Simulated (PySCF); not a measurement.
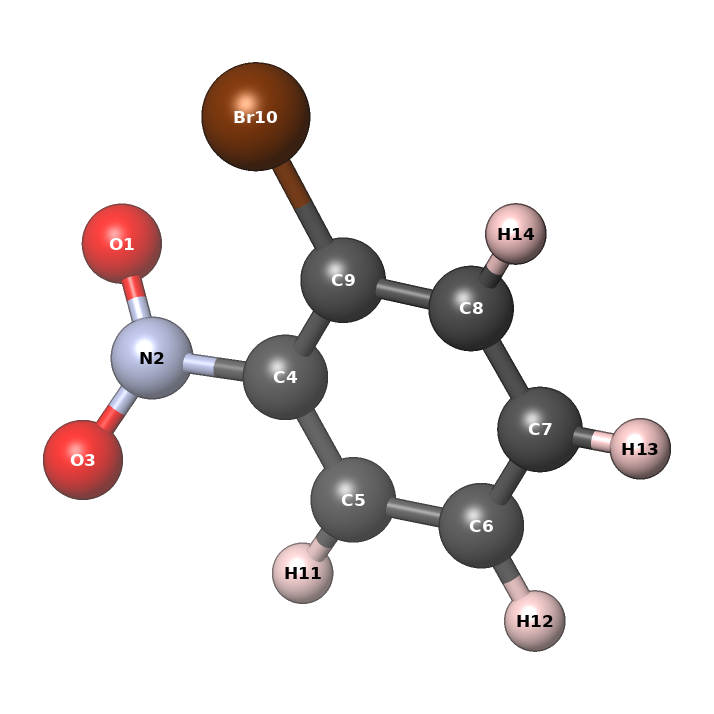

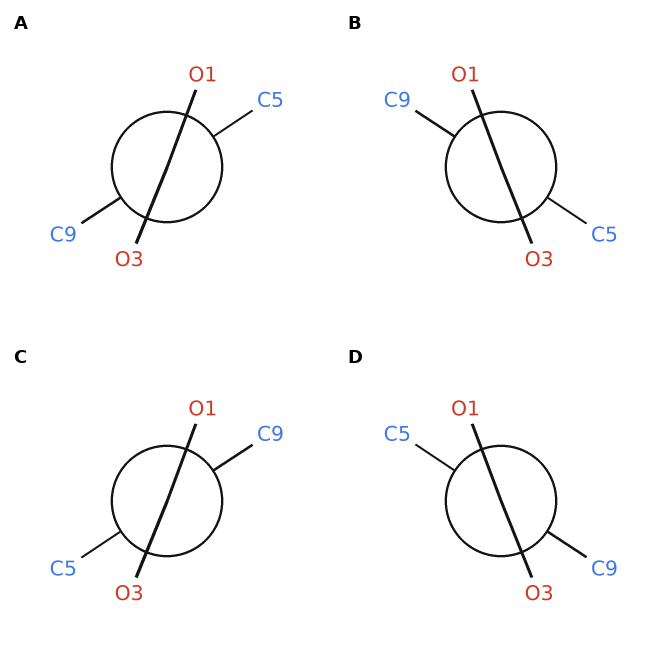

Depth is shown by fading: the farther an atom, the more it takes the colour of the background. Bonds that would overlap in a projection are set slightly apart. The computed structure is the end point of a PBE0-D3(BJ)/def2-SVP optimisation. No frequency run is at hand to confirm it as a minimum.

### Which Newman projection shows the view along N2–C4, with N2 in front?

C. The torsion angle O1–N2–C4–C5 is −144°, anticlinal.

Run time: the PBE0-D3(BJ)/def2-SVP geometry optimisation behind this (14 atoms in its input) took 2.5 min on one thread of Intel Xeon 6975P-C, with a peak memory of 0.82 GiB. The host was shared with other jobs, which can slow a run.
